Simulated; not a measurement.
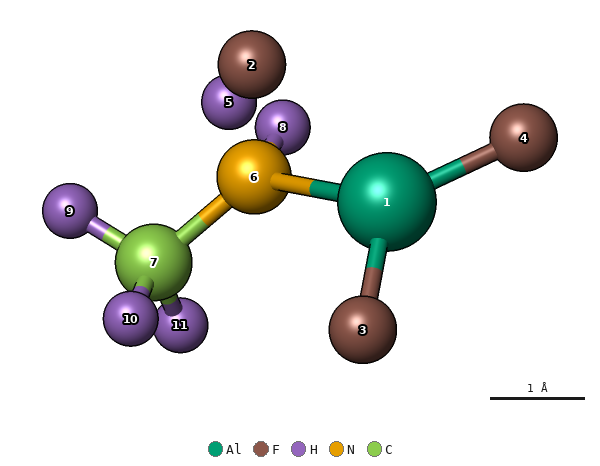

Figure 1. The starting structure (ball-and-stick view, seen at a tilt; atoms are numbered from 1 in the order of the input). Sticks mark near contacts.

# Molecular dynamics, with input and output: CH₅AlF₃N

System: CH₅AlF₃N.
Method: UKS BHLYP-D4/STO-3G.

It belongs to a series of runs on one base structure; here: dynamics from the start.

Input:
```yaml
crystal:
  periodic: [false, false, false]
  atoms:
    - { symbol: Al, position_ang: [-0.8461, -1.518, 0.3959] }
    - { symbol: F, position_ang: [-2.1572, 0.0196, -0.2123] }
    - { symbol: F, position_ang: [-0.4022, -2.4575, -0.8703] }
    - { symbol: F, position_ang: [-1.2606, -2.0762, 1.8773] }
    - { symbol: H, position_ang: [-1.099, 0.5455, 0.0426] }
    - { symbol: "N", position_ang: [0.1763, 0.4705, 0.4376] }
    - { symbol: C, position_ang: [1.1338, 0.9335, -0.5517] }
    - { symbol: H, position_ang: [0.3114, 0.924, 1.3314] }
    - { symbol: H, position_ang: [0.9782, 1.9951, -0.7715] }
    - { symbol: H, position_ang: [1.0027, 0.3656, -1.472] }
    - { symbol: H, position_ang: [2.1627, 0.7979, -0.2069] }
magnetization:
  spin_polarized: true
basis:
  gaussian: { orbitals: STO-3G }
hamiltonian:
  xc: bhlyp
  dispersion: d4
md:
  timestep: 0.5
  n_steps: 150
  ensemble: nve
  temperature: 600.0
  initial_velocities: maxwell_boltzmann
  seed: 54453
```

Command:
```bash
dft run input.yaml --threads 1 --pin off --max-ram 2048MiB --backend cpu --events-out ev --progress --plain --runs-dir out
```

What the program printed:
```
Error: YAML parse error: error: line 20 column 7: hamiltonian.xc: unknown variant `bhlyp`, expected one of `lda`, `lda-pw`, `pw92`, `pbe`, `pbesol`, `rpbe`, `revpbe`, `blyp`, `pbe0`, `revpbe0`, `b3lyp`, `b3lyp5`, `hse06`, `wpbeh`, `hiss`, `lc_wpbe`, `cam_b3lyp`, `hf`, `r2scan`, `r2scanh`, `r2scan0`, `r2scan50`
  --> <input>:20:7
   |
18 |   gaussian: { orbitals: STO-3G }
19 | hamiltonian:
20 |   xc: bhlyp
   |       ^ hamiltonian.xc: unknown variant `bhlyp`, expected one of `lda`, `lda-pw`, `pw92`, `pbe`, `pbesol`, `rpbe`, `revpbe`, `blyp`, `pbe0`, `revpbe0`, `b3lyp`, `b3lyp5`, `hse06`, `wpbeh`, `hiss`, `lc_wpbe`, `cam_b3lyp`, `hf`, `r2scan`, `r2scanh`, `r2scan0`, `r2scan50`
21 |   dispersion: d4
22 | md:
   |
```

Outcome:

```tsv
quantity	value
outcome	refused by the program
hardware	1 CPU thread, shared host
```

The program refused the input: “YAML parse error: error: line 20 column 7: hamiltonian.xc: unknown variant `bhlyp`, expected one of `lda`, `lda-pw`, `pw92`, `pbe`, `pbesol`, `rpbe`, `revpbe`, `blyp`, `pbe0`, `revpbe0`, `b3lyp`, `b3lyp5`, `hse06`, `wpbeh`, `hiss`, `lc_wpbe`, `cam_b3lyp`, `hf`, `r2scan`, `r2scanh`, `r2scan0`, `r2scan50` --> …”

Time and hardware: the BHLYP-D4/STO-3G dynamics run behind this (11 atoms in its input) lasted 0.01 s of wall time on one thread (processor not recorded). The program was a development build.
